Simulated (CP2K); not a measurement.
# N2H (dinitrogen monohydride) at UPade/SZV-MOLOPT-SR-GTH (core potential)

What is the vertical doublet–quartet gap of N2H (dinitrogen monohydride) at UPade/SZV-MOLOPT-SR-GTH (core potential)? 

The results are computed with CP2K 2026.2.

1 further run of the same task is left out (it didn't finish).

### 1 The system as given

The species is N2H (3 atoms), meant as a doublet with charge 0. As SMILES, `[N]=N`. The coordinates come from a PBE0-D4/def2-TZVP relaxation.

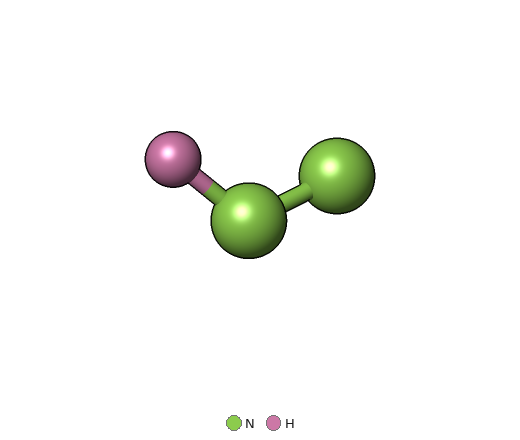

Viewed from a chosen angle; nitrogen green, hydrogen pink.

### 2 The energy at UPade/SZV-MOLOPT-SR-GTH (core potential)

job.inp reads:

```
&GLOBAL
 PROJECT job
 RUN_TYPE ENERGY
 PRINT_LEVEL MEDIUM
&END
&FORCE_EVAL
 METHOD Quickstep
 &DFT
  BASIS_SET_FILE_NAME BASIS_MOLOPT
  POTENTIAL_FILE_NAME GTH_POTENTIALS
  MULTIPLICITY 2
  UKS T
  &QS
   METHOD GPW
   EPS_DEFAULT 1.0E-10
  &END
  &MGRID
   CUTOFF 400
   REL_CUTOFF 50
   NGRIDS 4
  &END
  &POISSON
   PERIODIC NONE
   POISSON_SOLVER MULTIPOLE
  &END
  # SCF settings
  &SCF
   SCF_GUESS ATOMIC
   EPS_SCF 1.0E-06
   MAX_SCF 50
   &OT
    MINIMIZER DIIS
    PRECONDITIONER FULL_ALL
   &END
   &OUTER_SCF
    EPS_SCF 1.0E-06
    MAX_SCF 10
   &END
  &END
  &XC
   &XC_FUNCTIONAL PADE
   &END
  &END
  &PRINT
   &MOMENTS
    PERIODIC F
    REFERENCE COM
    MAX_MOMENT 1
   &END
   &MO_CUBES
    NLUMO 5
    NHOMO -1
    WRITE_CUBE F
   &END
   &HIRSHFELD OFF
   &END
  &END
 &END
 # structure
 &SUBSYS
  &CELL
   ABC 8.2 8.4 7.5
   PERIODIC NONE
  &END
  &COORD
   UNIT bohr
   N      1.3427071    -1.1465346     0.6163909
   N     -0.5076938    -0.4114123    -0.3214424
   H     -0.8350133     1.5579469    -0.2949485
  &END
  &TOPOLOGY
   &CENTER_COORDINATES
   &END
  &END
  &KIND N
   BASIS_SET SZV-MOLOPT-SR-GTH-q5
   POTENTIAL GTH-PADE-q5
  &END
  &KIND H
   BASIS_SET SZV-MOLOPT-SR-GTH-q1
   POTENTIAL GTH-PADE-q1
  &END
 &END
&END
```

The run is started by

```bash
OMP_NUM_THREADS=1 cp2k.psmp -i job.inp -o job.out
```

Output:

```text
CP2K| version string:                                       CP2K version 2026.2
[...]
 GLOBAL| Method name                                                        CP2K
[...]
 GLOBAL| Run type                                                         ENERGY
[...]
 DFT| Spin unrestricted (spin-polarized) Kohn-Sham calculation               UKS
 DFT| Multiplicity                                                             2
[...]
 DFT| Charge                                                                   0
[...]
 FUNCTIONAL| PADE:
 QS| Method:                                                                 GPW
[...]
 QS| Density cutoff [a.u.]:                                                200.0
[...]
 QS| Relative density cutoff [a.u.]:                                        25.0
[...]
                             - Atoms:                                          3
[...]
                             - Spherical basis functions:                      9
[...]
 Number of electrons:                                                          6
[...]
     1 OT DIIS     0.15E+00    0.3     0.18274773       -19.5347311597 -1.95E+01
[...]
     5 OT DIIS     0.15E+00    0.3     0.00000048       -20.2070916598 -7.91E-11
  *** SCF run converged in     5 steps ***
[...]
  Overlap energy of the core charge distribution:               0.00000087235788
  Self energy of the core charge distribution:                -50.18555226824143
  Core Hamiltonian energy:                                     14.89611013822022
  Hartree energy:                                              20.28597743190084
  Exchange-correlation energy:                                 -5.20362783406553
  Total energy:                                               -20.20709165982802
[...]
                     Mulliken Population Analysis
 #  Atom  Element  Kind  Atomic population (alpha,beta) Net charge  Spin moment
       1     N        1         2.877626     2.196624    -0.074250     0.681002
       2     N        1         2.723318     2.504794    -0.228112     0.218525
       3     H        2         0.399056     0.298583     0.302362     0.100473
 # Total charge and spin        6.000000     5.000000    -0.000000     1.000000
[...]
  Dipole moment [Debye]
    X= -0.8339307E+00 Y=  0.2096804E+01 Z= -0.2381180E+00  Total=      2.2690810
[...]
 HOMO - LUMO gap [eV] :    5.981322
 ENERGY| Total FORCE_EVAL ( QS ) energy [hartree]            -20.207091659828023
[...]
```

Run time: 19 s. Hardware: 1 thread of Arm Neoverse V2, shared host; peak memory 0.5 GiB.

### 3 The quartet

molecule.xyz reads:

```xyz
3

N      0.710530    -0.606720     0.326180
N     -0.268660    -0.217710    -0.170100
H     -0.441870     0.824430    -0.156080
```

molecule.inp reads:

```
&FORCE_EVAL
   METHOD QS
   &DFT
      BASIS_SET_FILE_NAME BASIS_MOLOPT
      POTENTIAL_FILE_NAME GTH_POTENTIALS
      MULTIPLICITY 4
      LSD T
      # Quickstep
      &QS
         METHOD GPW
         EPS_DEFAULT 1.0E-10
      &END QS
      # real-space grids
      &MGRID
         CUTOFF 400
         REL_CUTOFF 50
         NGRIDS 4
      &END MGRID
      &POISSON
         PERIODIC NONE
         POISSON_SOLVER MULTIPOLE
      &END POISSON
      &SCF
         SCF_GUESS ATOMIC
         EPS_SCF 1.0E-06
         MAX_SCF 50
         &OT
            MINIMIZER CG
            PRECONDITIONER FULL_SINGLE_INVERSE
         &END OT
         &OUTER_SCF
            EPS_SCF 1.0E-06
            MAX_SCF 8
         &END OUTER_SCF
      &END SCF
      &XC
         &XC_FUNCTIONAL PADE
         &END XC_FUNCTIONAL
      &END XC
      &PRINT
         &MOMENTS
            PERIODIC F
            REFERENCE COM
            MAX_MOMENT 1
         &END MOMENTS
         &MO_CUBES
            NLUMO 3
            NHOMO -1
            WRITE_CUBE F
         &END MO_CUBES
         &HIRSHFELD OFF
         &END HIRSHFELD
      &END PRINT
   &END DFT
   &SUBSYS
      # box in angstrom
      &CELL
         ABC 8.2 8.4 7.5
         PERIODIC NONE
      &END CELL
      &TOPOLOGY
         COORD_FILE_NAME molecule.xyz
         COORD_FILE_FORMAT XYZ
         &CENTER_COORDINATES
         &END CENTER_COORDINATES
      &END TOPOLOGY
      &KIND N
         BASIS_SET SZV-MOLOPT-SR-GTH-q5
         POTENTIAL GTH-PADE-q5
      &END KIND
      &KIND H
         BASIS_SET SZV-MOLOPT-SR-GTH-q1
         POTENTIAL GTH-PADE-q1
      &END KIND
   &END SUBSYS
&END FORCE_EVAL
&GLOBAL
   PROJECT molecule
   RUN_TYPE ENERGY
   PRINT_LEVEL MEDIUM
&END GLOBAL
```

The run is started by

```bash
OMP_NUM_THREADS=1 cp2k.psmp -i molecule.inp > molecule.out 2>&1
```

Output:

```text
CP2K| version string:                                       CP2K version 2026.2
[...]
 GLOBAL| Method name                                                        CP2K
[...]
 GLOBAL| Run type                                                         ENERGY
[...]
 DFT| Spin unrestricted (spin-polarized) Kohn-Sham calculation               UKS
 DFT| Multiplicity                                                             4
[...]
 DFT| Charge                                                                   0
[...]
 FUNCTIONAL| PADE:
 QS| Method:                                                                 GPW
[...]
 QS| Density cutoff [a.u.]:                                                200.0
[...]
 QS| Relative density cutoff [a.u.]:                                        25.0
[...]
                             - Atoms:                                          3
[...]
                             - Spherical basis functions:                      9
[...]
 Number of electrons:                                                          7
[...]
     1 OT CG       0.80E-01    0.3     0.23658858       -19.4654657322 -1.95E+01
[...]
    26 OT CG       0.24E+00    0.3     0.00000066       -20.0022334569 -1.33E-11
  *** SCF run converged in    26 steps ***
[...]
  Overlap energy of the core charge distribution:               0.00000087235740
  Self energy of the core charge distribution:                -50.18555226824143
  Core Hamiltonian energy:                                     15.52561192465385
  Hartree energy:                                              19.96203415808257
  Exchange-correlation energy:                                 -5.30432814375898
  Total energy:                                               -20.00223345690660
[...]
                     Mulliken Population Analysis
 #  Atom  Element  Kind  Atomic population (alpha,beta) Net charge  Spin moment
       1     N        1         3.467913     1.553626    -0.021540     1.914287
       2     N        1         3.140145     2.136251    -0.276396     1.003895
       3     H        2         0.391941     0.310123     0.297936     0.081818
 # Total charge and spin        7.000000     4.000000    -0.000000     3.000000
[...]
  Dipole moment [Debye]
    X= -0.2598984E+00 Y=  0.1160381E+01 Z= -0.2114068E-01  Total=      1.1893181
[...]
 HOMO - LUMO gap [eV] :    1.373833
 ENERGY| Total FORCE_EVAL ( QS ) energy [hartree]            -20.002233456906598
[...]
```

Wall time 14 s (1 thread of Arm Neoverse V2, shared host); peak memory 0.5 GiB.

### 4 Outcome

At UPade/SZV-MOLOPT-SR-GTH (core potential):

| quantity | value |
| --- | --- |
| doublet: total energy | -20.20709 Eh |
| doublet: dipole moment | 2.27 D |
| doublet: HOMO energy (highest over α and β) | -3.71 eV |
| doublet: LUMO energy (lowest over α and β) | -2.06 eV |
| doublet: ⟨S²⟩ | 0.751 |
| quartet: total energy | -20.00223 Eh |
| quartet: dipole moment | 1.19 D |
| quartet: HOMO energy (highest over α and β) | -2.12 eV |
| quartet: ⟨S²⟩ | 3.750 |
| vertical energy of the quartet above the doublet | 5.574 eV |

**Reading.** At this shape the quartet lies 5.57 eV (538 kJ/mol) above the doublet. In a minimal basis such a difference can be off by several eV, whatever the method.
